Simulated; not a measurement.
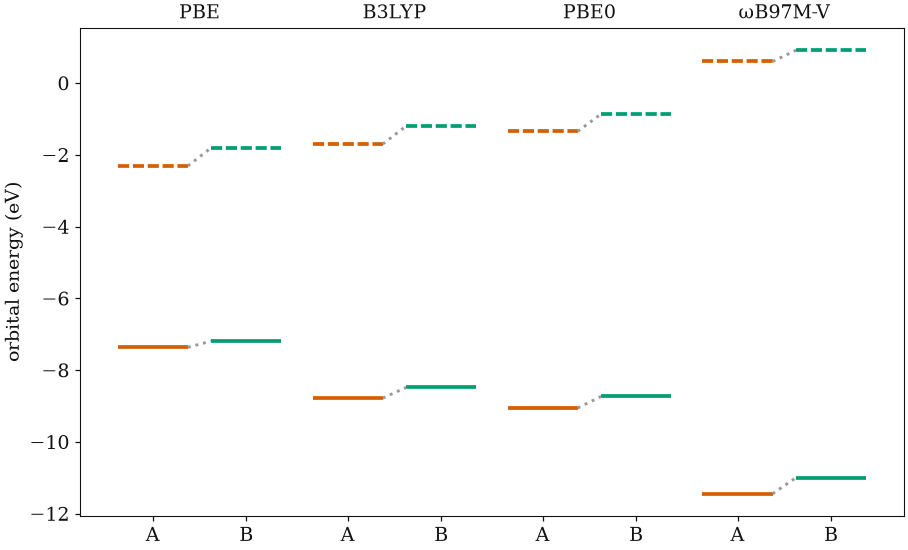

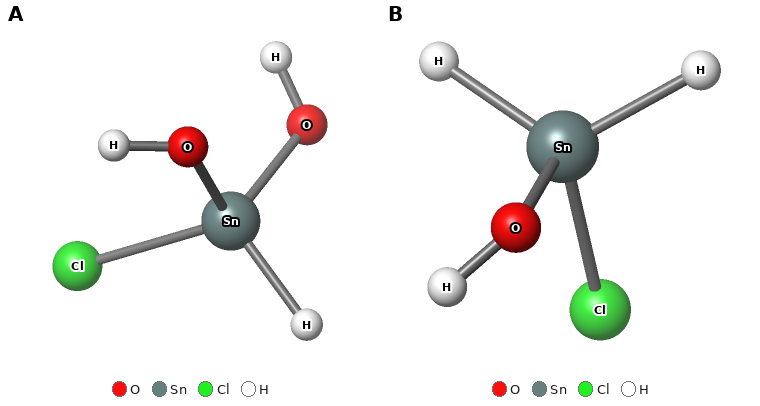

One change: A, SnH₃O₂Cl (SMILES [OH][SnH]([OH])[Cl]), becomes B, SnH₃OCl (SMILES [OH][SnH2][Cl]). OH on Sn is replaced by H. HOMO (solid) and LUMO (dashed) computed in def2-TZVPP at PBE0-D4/def2-TZVP geometries, both minima by their frequencies, gas phase. Empty levels above zero depend strongly on the basis.

What does the change do to HOMO and LUMO?

Answer. PBE: the HOMO rises by 0.17 eV, the LUMO rises by 0.51 eV, and the separation goes from 5.05 to 5.39 eV. B3LYP: the HOMO rises by 0.30 eV, the LUMO rises by 0.50 eV, and the separation goes from 7.08 to 7.29 eV. PBE0: the HOMO rises by 0.32 eV, the LUMO rises by 0.49 eV, and the separation goes from 7.71 to 7.87 eV. ωB97M-V: the HOMO rises by 0.45 eV, the LUMO rises by 0.31 eV, and the separation goes from 12.05 to 11.91 eV.

Do the functionals agree on the effect?

Answer. They agree on the direction for both levels; the HOMO shift lies between 0.17 and 0.45 eV and the LUMO shift between 0.31 and 0.51 eV, while the separations themselves differ by up to 7.0 eV between functionals.

Caveats: core potentials past krypton; spin-orbit coupling is left out, and with Sn it can shift these values.
